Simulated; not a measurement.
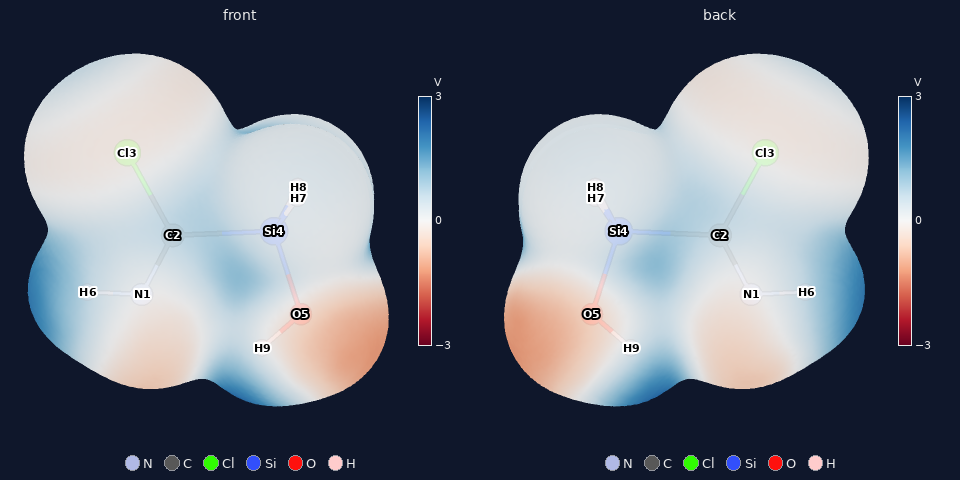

The picture shows: CH$_{4}$ClNOSi (SMILES N=C(Cl)[SiH2]O). The molecular electrostatic potential painted on the density surface at 0.002 e/bohr³, seen from the front and from behind; the colour scale runs from red (negative) to blue (positive).

Geometry: PBE0-D4/def2-TZVP.

Theory: RKS PBE0-D4/def2-TZVPP.

Input

```
crystal:
  periodic: [false, false, false]
  atoms:
    - {symbol: N, position_ang: [-1.007744, 0.269949, 1.263262]}
    - {symbol: C, position_ang: [0.059083, 0.565362, 0.679223]}
    - {symbol: Cl, position_ang: [1.180836, 1.806884, 1.248742]}
    - {symbol: Si, position_ang: [0.545684, -0.342082, -0.912297]}
    - {symbol: O, position_ang: [-0.657766, -1.412439, -1.191397]}
    - {symbol: H, position_ang: [-1.196573, 0.803632, 2.111808]}
    - {symbol: H, position_ang: [1.848867, -1.011412, -0.689714]}
    - {symbol: H, position_ang: [0.670092, 0.655656, -2.000808]}
    - {symbol: H, position_ang: [-1.353979, -1.381850, -0.525918]}
basis:
  gaussian: {orbitals: def2-TZVPP}
hamiltonian: {xc: pbe0, dispersion: d4}
output: {orbitals: {seedname: orbitals}}
```

Command:

```sh
dft run in.yaml --threads 4 --pin off --events-out ev --progress --plain --max-ram 10444MiB
```

Question: Describe the electrostatic potential map.

Answer: The most negative region (about −1.2 V, or −28 kcal/mol for a unit charge) lies over O5, the most positive (about +2.1 V, or +48 kcal/mol for a unit charge) over H6 and H9. Cl3 shows a σ-hole: about +0.6 V, or +14 kcal/mol for a unit charge at the tip opposite its bond, against about −0.1 V on its flanks. O5 is a likely acceptor of a hydrogen bond.

Cost: the PBE0-D4/def2-TZVPP single point behind this (9 atoms in its input) took 2.2 s (wall time) on 4 threads of Intel Xeon at 2.8 GHz. The host was shared, so the time is rough. The program was a development build.
